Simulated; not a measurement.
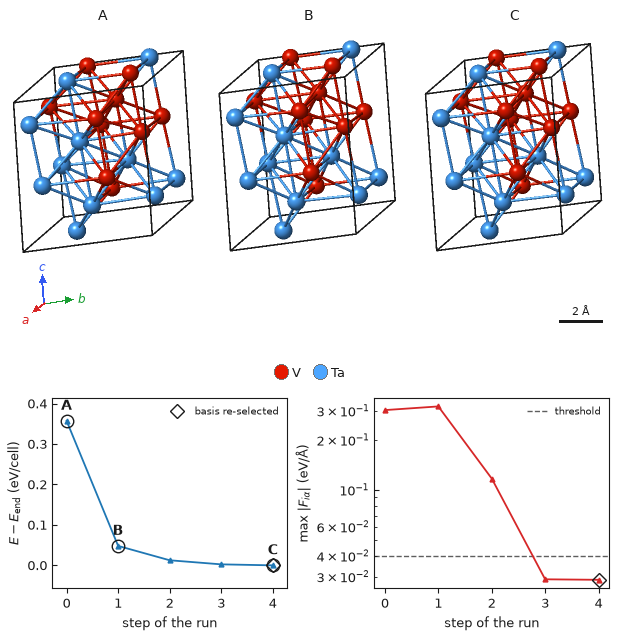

Frames of a relaxation of crystalline TaV (a generated structure, set up in P1) (coarse preliminary run), marked on the history of the run. A ball-and-stick model of the cell of the calculation, seen slightly off an axis.

Case: elements placed on the hcp lattice at random, relaxed further on a centred mesh.

These are results of DFT PBE, scalar-relativistic, plane waves, PAW, not measurements. Set-up: plane-wave cutoff 420 eV; k-point mesh 3 × 3 × 3; occupations gaussian; smearing width 0.1 eV; no spin polarisation; cell and atoms relaxed; force threshold 0.04 eV/Å; at most 25 steps.

**Describe the path.**

The largest move relative to the cell is that of a Ta atom, 0.083 Å along [1 2 −3]. Largest moves by element: Ta 0.083 Å, V 0.077 Å. The drawn cell changes at constant volume: a 6.489 → 6.351 Å (−2.1 %), b 6.494 → 6.346 Å (−2.3 %), c 7.923 → 8.273 Å (+4.4 %), α 78.9° → 79.1°, γ 91.5° → 90.7°. Some distances before and after: Ta–V 3.119 → 3.319 Å, V–V 2.994 → 3.193 Å, Ta–V 3.081 → 3.272 Å, Ta–V 3.000 → 3.173 Å. The space group stays P1 (No. 1). Over 3 accepted moves (4 points after the start) the energy falls by 0.357 eV per cell of the calculation. Largest force component: 0.3 eV/Å at the start, 0.029 eV/Å at the end. Pressure: 0.46 GPa at the start and 0.04 GPa at the end. At 1 point the geometry stayed and the basis and grid were re-selected for the new cell (energy shift of 2.5 meV per cell of the calculation at most each time). Cost: 3 min on 4 threads of Arm Neoverse V1 (shared host), peak memory 1.5 GiB. From step 0 to 1: a Ta atom moves most (0.09 Å), energy −0.309 eV per cell of the calculation. From step 1 to 4: a V atom moves most (0.05 Å), energy −48.0 meV per cell of the calculation.

| step | E − E(0), meV/atom | largest force component, eV/Å | pressure, GPa | volume, Å³/atom | note |
| --- | --- | --- | --- | --- | --- |
| 0 | 0.00 | 0.3031 | 0.46 | 16.030 |  |
| 1 | -15.46 | 0.3190 | 0.28 | 16.020 |  |
| 2 | -17.24 | 0.1171 | -0.16 | 16.051 |  |
| 3 | -17.74 | 0.0289 | 0.02 | 16.032 |  |
| 4 | -17.87 | 0.0287 | 0.04 | 16.032 | same geometry, new basis |
